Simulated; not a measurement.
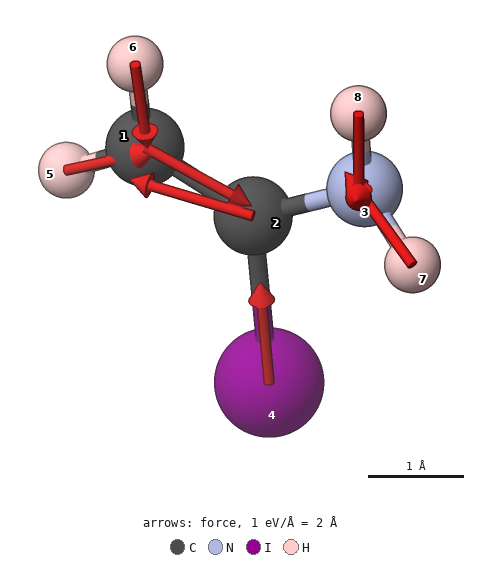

Starting geometry of C₂H₄IN with the computed forces as red arrows. A ball-and-stick model, seen from a free direction.

The start comes from PBE-D4/def2-SVP.

Method: RKS PBE0-D4/def2-TZVP.

The input:
```yaml
crystal:
  periodic: [false, false, false]
  atoms:
    - {symbol: C, position_ang: [-0.293823, 1.186895, -0.125887]}
    - {symbol: C, position_ang: [-0.168546, -0.153041, -0.229422]}
    - {symbol: N, position_ang: [0.802122, -0.964154, 0.325688]}
    - {symbol: I, position_ang: [-1.504036, -1.242144, -1.505102]}
    - {symbol: H, position_ang: [-1.018606, 1.751826, -0.722889]}
    - {symbol: H, position_ang: [0.363612, 1.741463, 0.564765]}
    - {symbol: H, position_ang: [0.494815, -1.886802, 0.641688]}
    - {symbol: H, position_ang: [1.416661, -0.491243, 0.995359]}
basis:
  gaussian: {orbitals: def2-TZVP}
hamiltonian: {xc: pbe0, dispersion: d4}
relax: {f_tol: 0.005, max_steps: 150}
```

Run as
```bash
dft run in.yaml --threads 2 --pin off --events-out ev --progress --plain --max-ram 4352MiB
```

### What follows when this structure is relaxed?

It isn't relaxed: the largest force vector, on C2, is 0.71 eV/Å. The final displacements follow the starting forces only in part (cosine between the two patterns 0.47). After 6 accepted moves (7 points after the start) the energy has fallen by 0.053 eV. The largest force component goes from 0.65 to 0.0013 eV/Å. The line search rejected the trial step at point 3 of the run, counted from 0. The largest move after the best rigid fit is that of H8, 0.076 Å. Largest moves by element: H 0.076 Å, I 0.047 Å, N 0.019 Å, C 0.018 Å. Some distances before and after: C2–I4 2.144 → 2.098 Å, C1–C2 1.350 → 1.329 Å, C1–H5 1.096 → 1.078 Å, C1–H6 1.103 → 1.086 Å. Cost: 29 s on 2 threads of Arm Neoverse V2 (shared host).
